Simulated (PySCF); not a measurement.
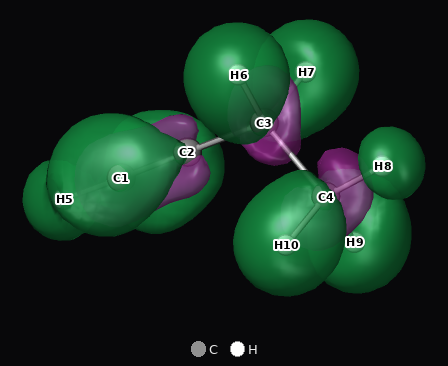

Figure. C₄H₆, charge +1, doublet, SMILES `[CH+]=[C]CC`. Fukui function f⁻ = ρ(N) − ρ(N−1) at fixed geometry, surfaces at ±0.02 e/Å³ (green positive, purple negative).

PySCF calculation, B3LYP/6-31G*, gas phase; geometry: GFN2-xTB. No frequency check shows the geometry to be a minimum. GFN2-xTB doesn't know the spin state, so this open-shell geometry is rough.

Geometry (Å), atoms numbered from 1:

```
C1      -1.9679   -0.2548   -0.0003
C2      -0.8168    0.1402   -0.0009
C3       0.5241    0.5936    0.0001
C4       1.6022   -0.4444    0.0003
H5      -2.9727   -0.5848    0.0015
H6       0.6534    1.3030    0.8473
H7       0.6555    1.3052   -0.8423
H8       2.5889    0.0123   -0.0027
H9       1.5135   -1.1206   -0.8586
H10      1.5114   -1.1228    0.8596
```

Q: Which atoms respond most to the removal of an electron?

A: f⁻ (Hirshfeld-condensed) is largest on C1 (0.21); the vertical ionisation energy is 17.61 eV (to the singlet dication, which needn't be its lowest state). Condensed values hint at sites of electrophilic attack but needn't mark the atom that reacts. Orbital relaxation makes it negative in places (0.12 e in all).

| atom | f⁻ | charge |
| --- | --- | --- |
| C1 | +0.21 | +0.17 |
| C2 | +0.09 | +0.18 |
| C3 | +0.09 | +0.04 |
| C4 | +0.10 | −0.05 |
| H5 | +0.06 | +0.17 |
| H6 | +0.10 | +0.13 |
| H7 | +0.10 | +0.13 |
| H8 | +0.05 | +0.08 |
| H9 | +0.10 | +0.07 |
| H10 | +0.10 | +0.07 |

Cost of the run: 19 s on 1 thread of Arm Neoverse V2, with other jobs on the host, peak memory 0.35 GiB.
